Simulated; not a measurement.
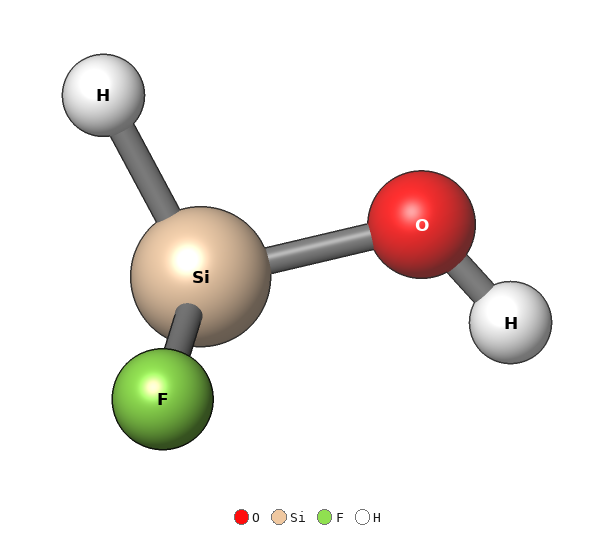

State: neutral, doublet. Computed geometry: PBE0-D4/def2-TZVP optimisation. No frequency run is at hand to confirm it as a minimum. Properties computed with UKS PBE0-D4/def2-TZVPP.

Question: What is the HOMO energy (Kohn–Sham orbital)?

Answer: −6.32 eV.

Question: Give the ⟨S²⟩ of the determinant at this level.

Answer: 0.752.

The PBE0-D4/def2-TZVPP run behind this (5 atoms in its input) took 2.1 s on 2 threads of Arm Neoverse V2. The host was shared, and the program was a development build.
